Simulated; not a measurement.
# 1T-ZnCl₂ monolayer from above and from the side

1T-ZnCl₂ monolayer; a = 3.557 Å in the plane. Cell and atoms were relaxed with PBE with D3(BJ) dispersion.

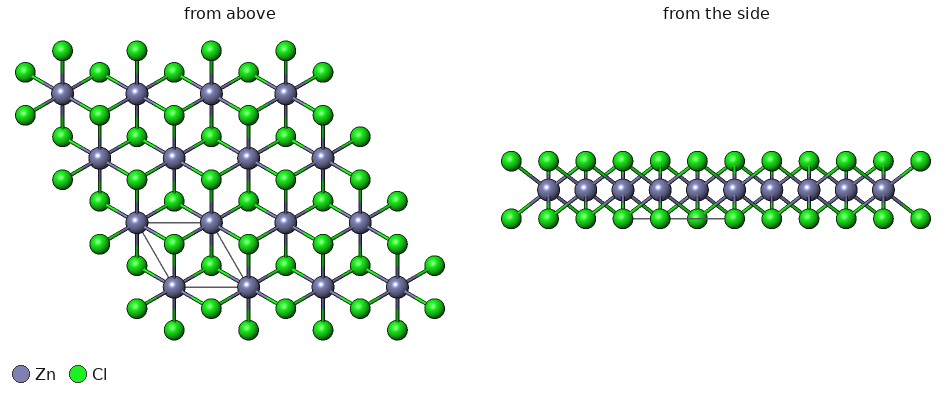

From bottom to top the planes hold Cl, Zn, Cl, and the layer measures 2.75 Å from the lowest to the highest nuclei. Each Zn has six Cl neighbours, 2.47 Å away, at the corners of an octahedron. Seen from above, the upper and lower neighbours of Zn show at different places, turned by about 60°, which tells the octahedron from a prism.

The run (cell relaxation, PBE-D3(BJ), ZnCl2, 3 atoms, k-mesh 12×12×1, cutoff 420 eV) took 44 s on 2 threads of Arm Neoverse V1, shared host.
